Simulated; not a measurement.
# Cl2H2Si···NH3: what the fields show

```xyz
9

Si   -0.5081   -1.1774   -0.4168
H     0.9705   -1.2247   -0.4346
Cl   -1.2129   -2.9656   -1.1781
Cl   -1.1624   -0.9664    1.5389
H    -1.0692   -0.0793   -1.2335
H     1.5937    1.1706    0.4161
N     0.8414    1.8499    0.5200
H     0.1657    1.4547    1.1727
H     0.3812    1.9384   -0.3844
```

Theory: RKS B3LYP-D4/def2-SVP.

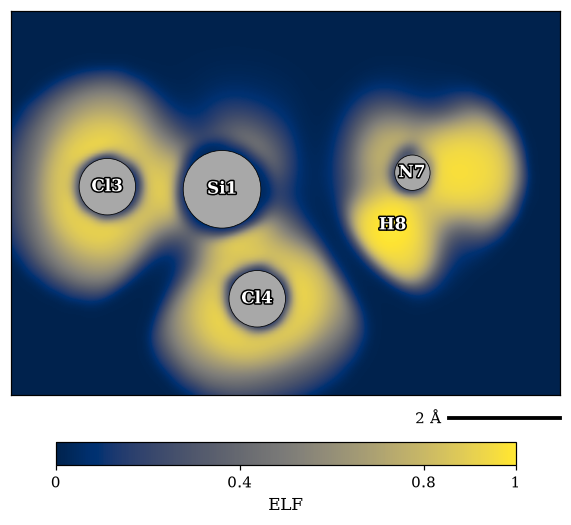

Figure 1. Electron localisation function on the plane of atoms Cl3, Si1 and Cl4. Grey discs cover the atomic cores.

Question: What does the map show?

Answer:
- Atoms in the plane: Si, Cl, N and H.
- Si1···N7 (3.44 Å): the ELF dips to about 0.05 between them: a weak contact between the two molecules.
- Si–Cl (2.07 Å): the ELF peaks at about 0.90 between the atoms; a shared but strongly polarised pair.
- N–H (1.02 Å): the ELF climbs to about 1 towards the hydrogen, as it does in any bond to H; an ordinary covalent bond to hydrogen.
- The ELF also peaks beside Cl4, Cl3 and N7, away from the bonds: lone-pair regions.

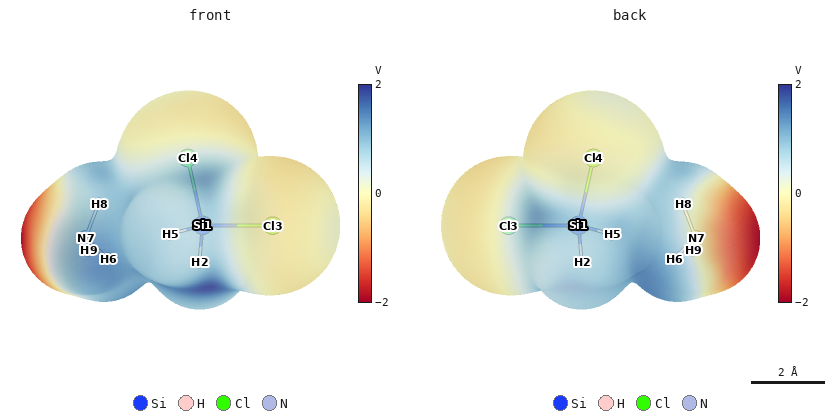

Figure 2. The molecular electrostatic potential painted on the density surface at 0.002 e/bohr³, seen from the front and from behind; red is negative and blue positive.

Question: Describe the electrostatic potential map.

Answer: The most negative region (about −1.9 V) lies over N7, the most positive (about +1.8 V) over Si1. N7 is a likely acceptor of a hydrogen bond.

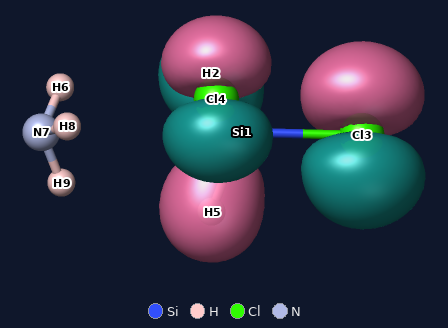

Figure 3. The HOMO−1 at ±0.1 Å⁻³ᐟ² (teal and pink are the two phases), seen from one side.

Question: Where does this orbital lie, and at what energy?

Answer: Its weight (Hirshfeld) is mainly on Cl3 (about 45 %), Cl4 (about 25 %), Si1 (about 15 %), H5 (about 10 %) and H2 (about 10 %). Its energy is −8.81 eV.

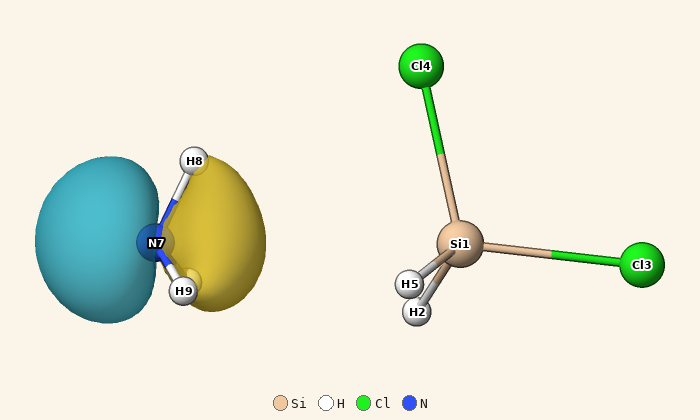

Figure 4. The HOMO at ±0.2 Å⁻³ᐟ² (yellow and cyan are the two phases), seen across its widest extent.

Question: Describe this orbital and give its energy.

Answer: By Hirshfeld shares it lies mainly on N7 (about 80 %); largely a lone pair of N7. Its energy is −7.18 eV.

Timing: the B3LYP-D4/def2-SVP relaxation behind this (9 atoms in its input) needed 6.6 s on 2 threads of AMD EPYC 9R45 (Zen 5), with a peak memory of 0.21 GiB. Command: `dft run input.yaml --threads 2 --pin off --max-ram 3072MiB --backend cpu --events-out ev --progress --plain --runs-dir out`. The host was shared, and the program was a development build.
